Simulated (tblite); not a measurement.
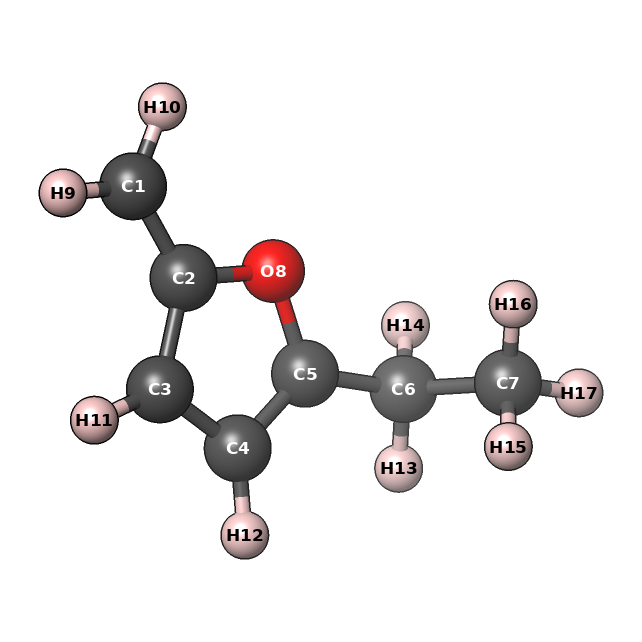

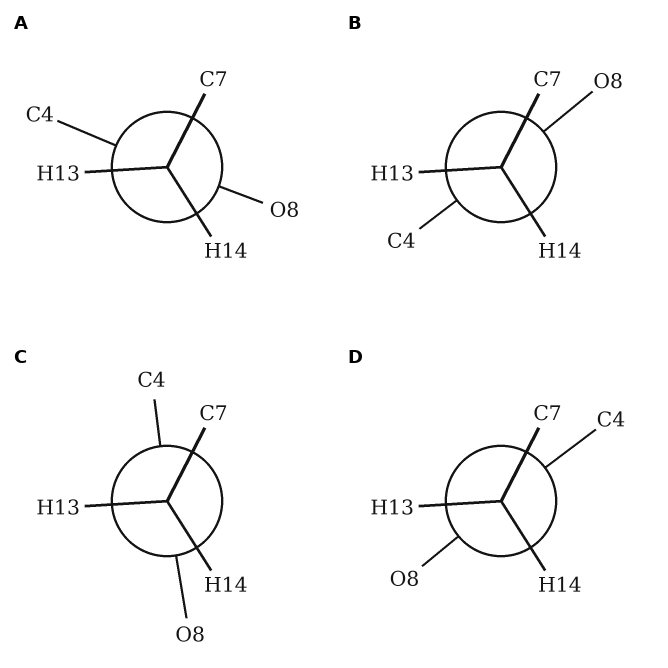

Atoms fade into the background with distance from the viewer. Bonds that would overlap in a projection are set slightly apart. State: neutral, doublet. Computed geometry: GFN2-xTB optimisation. A GFN2-xTB frequency run at this geometry shows a minimum.

Question: Which Newman projection shows the view along C6–C5, with C6 in front?

Answer: A. The torsion angle C7–C6–C5–O8 is 83°, about perpendicular.

Cost: the GFN2-xTB harmonic vibrations run behind this (17 atoms in its input) took 0.39 s of wall time on one thread of Arm Neoverse V2, with a peak memory of 0.18 GiB. The host was shared with other jobs.
